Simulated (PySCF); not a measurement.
# C4H5F3O2: NMR shielding calculation

C4H5F3O2, computed with GIAO PBE0/pcSseg-1 NMR shielding, non-relativistic, gas phase (PySCF 2.14.0).

The geometry comes from this level: GFN2-xTB. Figures and captions count atoms from 1; the log counts them from 0 in places.

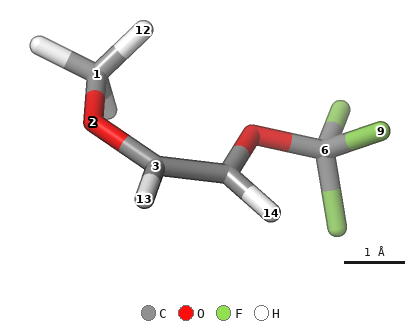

*The structure (stick view, seen at a tilt; atoms are numbered from 1 in the order of the input).*

**Key numbers**

```json
{"quantity": "outcome", "value": "converged"}
{"quantity": "total energy", "value": "−604.701942 hartree"}
{"quantity": "HOMO", "value": "−6.89 eV"}
{"quantity": "LUMO", "value": "0.60 eV"}
{"quantity": "dipole moment", "value": "1.70 D"}
{"quantity": "isotropic shielding, C", "value": "47.6 to 126.3 ppm"}
{"quantity": "isotropic shielding, O", "value": "198.2 to 232.9 ppm"}
{"quantity": "isotropic shielding, F", "value": "243.7 to 248.3 ppm"}
{"quantity": "isotropic shielding, H", "value": "25.9 to 27.7 ppm"}
{"quantity": "hardware", "value": "1 CPU thread, shared host"}
{"quantity": "wall time", "value": "16 s"}
{"quantity": "peak memory", "value": "1 GiB"}
```

**Remarks**

Settings chosen away from the usual ones: PBE0/pcSseg-1.

**Input**
```
{"job": {"kind": "nmr", "xc": "PBE0", "basis": "pcSseg-1", "pop": true}, "charge": 0, "multiplicity": 1}
C     -2.103333     0.316928    -0.330854
O     -1.929240    -0.345952     0.908528
C     -0.691963    -0.645237     1.317660
C      0.504250    -0.442938     0.775613
O      0.713019     0.199293    -0.473780
C      1.968233     0.308181    -0.844879
F      2.029746     0.921648    -2.020753
F      2.602301    -0.871878    -0.982891
F      2.731800     1.016413     0.008941
H     -3.178145     0.449887    -0.442954
H     -1.717124    -0.282319    -1.157126
H     -1.608463     1.289631    -0.332004
H     -0.721659    -1.146212     2.275987
H      1.399900    -0.767918     1.276347
```

The first line tells a small driver script what to run in PySCF; the rest is the geometry in Å.

Command:
```bash
OMP_NUM_THREADS=1 python <driver script> task.json out
```

**Output**
```
coarse grid: 12880 points
cycle   1  E = -604.4167841792  dE =  1.655e+00  |g| = 1.073e+00  |ddm| = 3.287e+00
cycle   2  E = -604.2109044471  dE =  2.059e-01  |g| = 1.586e+00  |ddm| = 1.420e+00
cycle   3  E = -604.6042361990  dE = -3.933e-01  |g| = 1.467e-01  |ddm| = 9.586e-01
cycle   4  E = -604.6070425627  dE = -2.806e-03  |g| = 9.192e-02  |ddm| = 1.725e-01
cycle   5  E = -604.6087653648  dE = -1.723e-03  |g| = 9.814e-03  |ddm| = 7.275e-02
cycle   6  E = -604.6087811324  dE = -1.577e-05  |g| = 4.375e-03  |ddm| = 9.857e-03
cycle   7  E = -604.6087852143  dE = -4.082e-06  |g| = 7.481e-04  |ddm| = 3.213e-03
final grid: 128920 points
cycle   8  E = -604.7019111361  dE = -3.875e-05  |g| = 1.335e-02  |ddm| = 2.307e-02
cycle   9  E = -604.7018755035  dE =  3.563e-05  |g| = 1.973e-02  |ddm| = 1.744e-02
cycle  10  E = -604.7019415628  dE = -6.606e-05  |g| = 1.799e-03  |ddm| = 1.157e-02
cycle  11  E = -604.7019422635  dE = -7.007e-07  |g| = 3.758e-04  |ddm| = 1.718e-03
cycle  12  E = -604.7019422852  dE = -2.163e-08  |g| = 1.986e-04  |ddm| = 3.829e-04
cycle  13  E = -604.7019422933  dE = -8.180e-09  |g| = 4.080e-05  |ddm| = 1.469e-04
cycle  14  E = -604.7019422936  dE = -2.342e-10  |g| = 1.226e-05  |ddm| = 2.647e-05
```

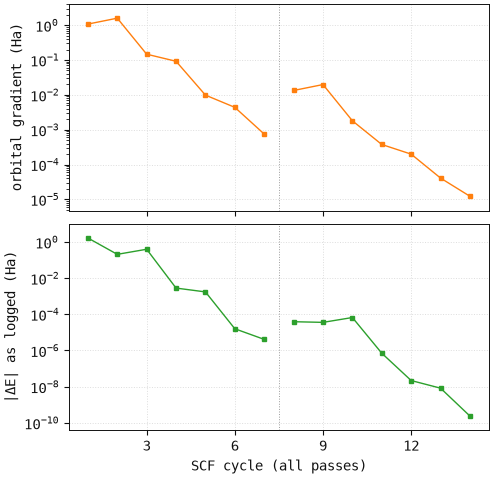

*Convergence of the self-consistent field: orbital gradient and size of the energy change against the SCF cycle. The dotted line marks the change from a coarse to the final integration grid.*

The first 7 cycles use a coarse grid, the final grid takes over at cycle 8, and the field converges after 14 cycles in all.

```
converged SCF energy = -604.7019422936

GIAO shielding tensors (ppm)
atom      isotropic    diamagn.    paramagn.     s11        s22        s33       span
  0 C      126.341     248.167    -121.826    100.025    102.389    176.608     76.583
  1 O      232.942     392.233    -159.292    114.768    262.585    321.471    206.703
  2 C       47.577     249.267    -201.690    -42.114     76.580    108.266    150.381
  3 C       64.874     256.218    -191.345    -11.816    102.065    104.373    116.190
  4 O      198.237     403.759    -205.522    155.963    216.261    222.485     66.522
  5 C       57.161     236.904    -179.743     51.033     52.162     68.289     17.255
  6 F      248.280     470.137    -221.857    182.709    204.998    357.132    174.422
  7 F      243.751     471.360    -227.609    161.539    207.127    362.586    201.047
  8 F      243.747     471.360    -227.614    161.535    207.128    362.577    201.042
  9 H       27.724      28.360      -0.636     23.689     26.265     33.218      9.530
 10 H       27.459      31.449      -3.989     23.610     27.392     31.376      7.767
 11 H       27.458      31.450      -3.992     23.604     27.397     31.373      7.769
 12 H       25.944      28.845      -2.901     22.335     27.264     28.233      5.898
 13 H       25.894      31.254      -5.359     22.588     24.320     30.775      8.186
```

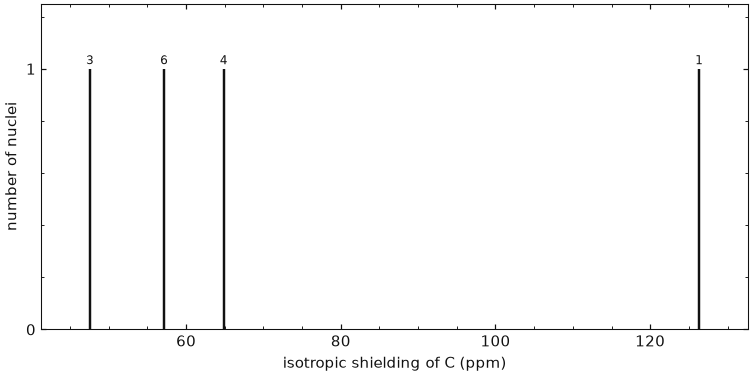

*Isotropic shieldings of the carbon nuclei in this fixed geometry, labelled by atom number; shielding grows to the right, so chemical shift grows to the left.*

The least shielded is C3 (47.6 ppm), the most shielded C1 (126.3 ppm).

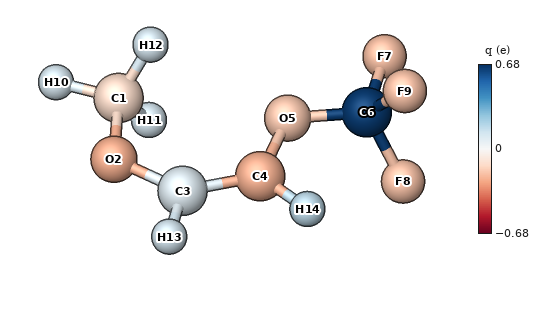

*ESP-fitted charges, as the colour of each atom (ball-and-stick view, seen at a tilt; atoms are numbered from 1 in the order of the input).*

By element: C −0.24 to +0.65, O −0.24 to −0.18, F −0.20 to −0.19 and H +0.11 to +0.17 e.

Hardware: one thread of Intel Xeon 6975P-C. The machine was shared with other jobs.
